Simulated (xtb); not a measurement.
**C3H9ClSi (chlorotrimethylsilane): GFN2-xTB**

Aim: the electronic atomisation energy of C3H9ClSi (chlorotrimethylsilane) at GFN2-xTB, from 5 runs. 

The results are computed with xtb 6.7.1 later snapshot.

10 further runs of the same task are left out: 10 set aside as unsound or not needed.

**1. The structure to begin with**

C3H9ClSi: 14 atoms, total charge 0, spin state singlet. As SMILES, `C[Si](C)(C)Cl`. Geometry: relaxed at GFN2-xTB.

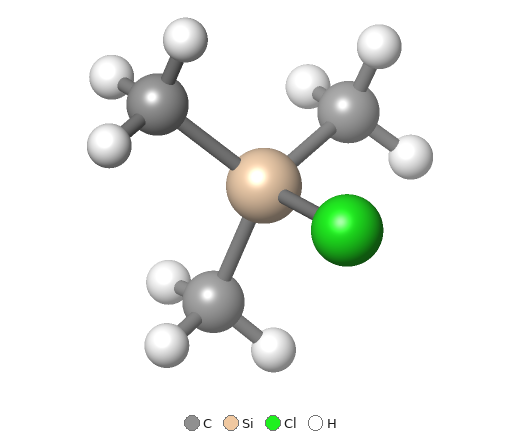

Viewed from a chosen angle; carbon grey, silicon light orange, chlorine green, hydrogen white.

**2. Energy and gradient at GFN2-xTB**

input.xyz reads:

```xyz
14

C     -1.70888     0.57269     0.22182
Si     0.12076     0.33914    -0.25582
C      1.22845     0.34404     1.29431
C      0.35618    -1.26760    -1.25110
Cl     0.67662     1.90992    -1.44090
H     -1.86062     1.50245     0.76311
H     -2.05651    -0.23705     0.85553
H     -2.34653     0.59982    -0.65731
H      1.12497     1.27142     1.85073
H      2.27712     0.23784     1.03106
H      0.97365    -0.47123     1.96425
H      0.09577    -2.13993    -0.65969
H      1.38655    -1.38561    -1.57528
H     -0.26753    -1.27590    -2.14072
```

Run with:

```sh
$ xtb input.xyz --grad --chrg 0 --parallel 1 > out.txt
```

The program printed, shortened:

```text
* xtb version 6.7.1
[...]
          :  # basis functions                  41          :
[...]
          :  # electrons                        32          :
[...]
          :  Hamiltonian                  GFN2-xTB          :
[...]
          :  net charge                          0          :
          :  unpaired electrons                  0          :
[...]
   *** convergence criteria satisfied after 13 iterations ***
[...]
         ::                     SUMMARY                     ::
         :::::::::::::::::::::::::::::::::::::::::::::::::::::
         :: total energy             -17.320813763897 Eh    ::
         :: gradient norm              0.000527143050 Eh/a0 ::
         :: HOMO-LUMO gap              6.661541855539 eV    ::
         ::.................................................::
         :: SCC energy               -17.517782330988 Eh    ::
         :: -> isotropic ES            0.026745927276 Eh    ::
         :: -> anisotropic ES          0.003636807124 Eh    ::
         :: -> anisotropic XC          0.008004986652 Eh    ::
         :: -> dispersion             -0.008864062848 Eh    ::
         :: repulsion energy           0.196968567091 Eh    ::
         :: add. restraining           0.000000000000 Eh    ::
         :: total charge               0.000000000000 e     ::
         :::::::::::::::::::::::::::::::::::::::::::::::::::::
[...]
        16        2.0000           -0.4026740             -10.9573 (HOMO)
        17                         -0.1578668              -4.2958 (LUMO)
[...]
     #   Z          covCN         q      C6AA      α(0)
     1   6          3.649    -0.204    24.903     7.169
     2  14          3.425     0.525   104.065    19.972
     3   6          3.649    -0.204    24.902     7.169
     4   6          3.649    -0.204    24.902     7.169
     5  17          0.803    -0.275   107.812    15.884
     6   1          0.925     0.042     2.427     2.436
     7   1          0.925     0.037     2.490     2.468
     8   1          0.925     0.042     2.427     2.436
     9   1          0.925     0.042     2.426     2.436
    10   1          0.925     0.042     2.426     2.436
    11   1          0.925     0.037     2.491     2.468
    12   1          0.925     0.037     2.490     2.468
    13   1          0.925     0.042     2.426     2.436
    14   1          0.925     0.042     2.427     2.436
[...]
     #   Z sym  total        # sym  WBO       # sym  WBO       # sym  WBO
 ---------------------------------------------------------------------------
     1   6      3.984 --     7      0.990     6      0.986     8      0.986
                             2      0.897
     2  14      3.794 --     5      1.031     4      0.897     3      0.897
                             1      0.897
     3   6      3.984 --    11      0.990    10      0.985     9      0.985
                             2      0.897
     4   6      3.984 --    12      0.990    14      0.985    13      0.985
                             2      0.897
     5  17      1.163 --     2      1.031
     6   1      0.998 --     1      0.986
     7   1      0.999 --     1      0.990
     8   1      0.998 --     1      0.986
     9   1      0.998 --     3      0.985
[...]
molecular dipole:
                 x           y           z       tot (Debye)
 q only:       -0.228      -0.646       0.487
   full:       -0.261      -0.739       0.557       2.443
molecular quadrupole (traceless):
[...]
          | TOTAL ENERGY              -17.320813763897 Eh   |
          | GRADIENT NORM               0.000527143050 Eh/α |
          | HOMO-LUMO GAP               6.661541855539 eV   |
           -------------------------------------------------
[...]
```

Standard error:

```text
normal termination of xtb
```

Wall time 0.022 s (1 thread of Arm Neoverse V2, shared host).

**3. The C atom: the energy at GFN2-xTB**

input.inp reads:

```
$chrg 0
$spin 2
$end
```

coord reads:

```
$coord angs
     0.0000000     0.0000000     0.0000000  C
$end
```

Run the same way, it converges to -1.79330 Eh (log not shown).

**4. The Cl atom: a single-point energy at GFN2-xTB**

input.xyz reads:

```xyz
1
start
Cl     0.000000     0.000000     0.000000
```

Run the same way, it converges to -4.48253 Eh (log not shown).

**5. The H atom: the energy at GFN2-xTB**

struc.xyz reads:

```xyz
1

H      0.00000000     0.00000000     0.00000000
```

Run the same way, it converges to -0.39348 Eh (log not shown).

**6. The Si atom: a single-point energy at GFN2-xTB**

geom.xyz reads:

```xyz
1

Si     0.00000000     0.00000000     0.00000000
```

Run with:

```sh
$ xtb geom.xyz --sp --uhf 2 --parallel 1 | tee geom.out
```

The program printed, shortened:

```text
* xtb version 6.7.1
[...]
          :  # basis functions                  10          :
[...]
          :  # electrons                         4          :
[...]
          :  Hamiltonian                  GFN2-xTB          :
[...]
          :  net charge                          0          :
          :  unpaired electrons                  2          :
[...]
   *** convergence criteria satisfied after 38 iterations ***
[...]
         ::                     SUMMARY                     ::
         :::::::::::::::::::::::::::::::::::::::::::::::::::::
         :: total energy              -1.569609938455 Eh    ::
         :: gradient norm              0.000000000000 Eh/a0 ::
         :: HOMO-LUMO gap              0.000000001325 eV    ::
         ::.................................................::
         :: SCC energy                -1.569609938455 Eh    ::
         :: -> isotropic ES           -0.004033935417 Eh    ::
         :: -> anisotropic ES          0.000000000000 Eh    ::
         :: -> anisotropic XC         -0.000000000000 Eh    ::
         :: -> dispersion              0.000000000000 Eh    ::
         :: repulsion energy           0.000000000000 Eh    ::
         :: add. restraining           0.000000000000 Eh    ::
         :: total charge              -0.000000000000 e     ::
         :::::::::::::::::::::::::::::::::::::::::::::::::::::
[...]
         3        0.6667           -0.1778943              -4.8408 (HOMO)
         4        0.6667           -0.1778943              -4.8408 (LUMO)
[...]
     #   Z          covCN         q      C6AA      α(0)
     1  14          0.000    -0.000   321.225    38.936
 Mol. C6AA /au·bohr⁶  :        321.225427
 Mol. C8AA /au·bohr⁸  :      22976.177107
 Mol. α(0) /au        :         38.935512
[...]
molecular dipole:
                 x           y           z       tot (Debye)
 q only:        0.000       0.000       0.000
   full:        0.000       0.000      -0.000       0.000
molecular quadrupole (traceless):
[...]
          | TOTAL ENERGY               -1.569609938455 Eh   |
          | GRADIENT NORM               0.000000000000 Eh/α |
          | HOMO-LUMO GAP               0.000000001325 eV   |
           -------------------------------------------------
[...]
```

Standard error:

```text
normal termination of xtb
```

Run time: 0.017 s. Hardware: 1 thread of Arm Neoverse V2, shared host.

**7. What came out**

At GFN2-xTB:

| quantity | value |
| --- | --- |
| molecule: total energy | -17.32081 Eh |
| molecule: dipole moment | 2.44 D |
| molecule: HOMO energy | -10.96 eV |
| molecule: LUMO energy | -4.30 eV |
| molecule: HOMO–LUMO gap | 6.66 eV |
| molecule: dispersion energy | -23.27 kJ/mol |
| molecule: largest force on an atom | 0.013 eV/Å |
| molecule: mean polarisability (D4 model) | 79.4 bohr³ |
| C atom: total energy | -1.79330 Eh |
| C atom: dipole moment | 0.00 D |
| C atom: HOMO energy (partly filled) | -12.88 eV |
| C atom: LUMO energy | -12.88 eV |
| C atom: mean polarisability (D4 model) | 12.3 bohr³ |
| Cl atom: total energy | -4.48253 Eh |
| Cl atom: dipole moment | 0.00 D |
| Cl atom: HOMO energy (partly filled) | -12.67 eV |
| Cl atom: LUMO energy | -0.24 eV |
| Cl atom: mean polarisability (D4 model) | 14.7 bohr³ |
| H atom: total energy | -0.39348 Eh |
| H atom: dipole moment | 0.00 D |
| H atom: HOMO energy (partly filled) | -10.71 eV |
| H atom: mean polarisability (D4 model) | 5.0 bohr³ |
| Si atom: total energy | -1.56961 Eh |
| Si atom: dipole moment | 0.00 D |
| Si atom: HOMO energy (partly filled) | -4.84 eV |
| Si atom: LUMO energy | -4.84 eV |
| electronic atomisation energy | 63.877 eV |

**Reading.** The method runs without spin polarisation, so open shells lack the exchange term that lowers high spin: such energies come out too high. Taking the molecule apart into free atoms costs 63.88 eV (6163 kJ/mol), before zero-point energy and without spin-orbit coupling. Tight-binding and semi-empirical models aren't fitted to free atoms, so this value can be far from the true one. Mulliken charges (molecule) run from -0.28 on Cl5 to +0.53 on Si2.
